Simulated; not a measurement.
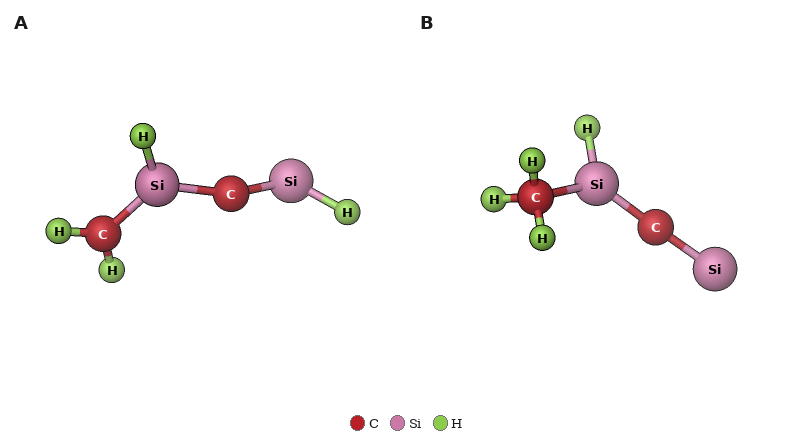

2 stationary structures of one formula. Geometries: PBE0-D4/def2-TZVP. Electronic energies: PBE0-D4/def2-TZVP, without zero-point energy. No frequency run is at hand to confirm each as a minimum. Each is one conformer, not always the lowest.

Which is lowest in energy, and by how much?

Answer. B is lowest; A lies 2.146 eV above it (C1).

Give E(B) − E(A) in eV at these levels too: PBE0-D4/def2-TZVPP; RHF-CCSD(T) (frozen core)/def2-TZVPP; r2SCAN-D4/def2-TZVPP; PBE-D4/def2-TZVPP; ωB97M-V/def2-TZVPP; B3LYP-D4/def2-TZVPP; PBE0-D4/def2-TZVP.

```tsv
level	E(B) − E(A) (eV)
PBE0-D4/def2-TZVPP	−2.149
RHF-CCSD(T) (frozen core)/def2-TZVPP	−1.943
r2SCAN-D4/def2-TZVPP	−1.910
PBE-D4/def2-TZVPP	−1.853
ωB97M-V/def2-TZVPP	−2.376
B3LYP-D4/def2-TZVPP	−2.051
PBE0-D4/def2-TZVP	−2.146
```

Timing: 14 timed runs behind this (inputs of 8 atoms) took 6 s to 3.9 min of wall time each (median 12 s), on 2 threads of AMD EPYC 7571. The hosts were shared with other jobs. The program was a development build.
